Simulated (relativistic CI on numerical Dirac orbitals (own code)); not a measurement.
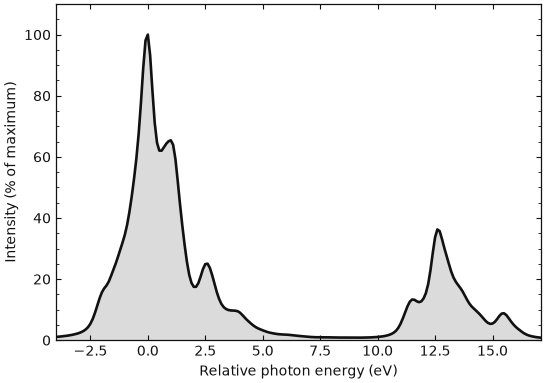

L₂,₃ X-ray absorption of nominal Fe²⁺ (d⁶) with Δ = 4.9, U_dd = 7.4, U_pd = 8.2, 10Dq = 0.8 (ligand 0.5), V(eg) = 1.2, V(t2g) = −0.59 eV, final-state hopping scaled by 0.9. Charge-transfer multiplet model of a cubic metal–ligand cluster, up to 2 ligand holes (L), atomic integrals computed for Dirac–Coulomb–Breit ions and scaled by 0.8, 300 K, Voigt broadening (Lorentzian 0.4 eV, Gaussian 0.3 eV). Energies are counted from the highest peak in the lower part of the range.

**Describe the spectrum and the ground state.**

The main maxima lie at 0.0 eV (100), 1.0 eV (65), 2.6 eV (25), 11.5 eV (13), 12.6 eV (36) and 15.5 eV (9), heights in % of the largest. The features below about 9 eV belong to the L₃ edge, those above mostly to the L₂ edge. The ground state is 93 % d⁶ and 7 % d⁷L, with 6.07 d electrons and S = 2.00.
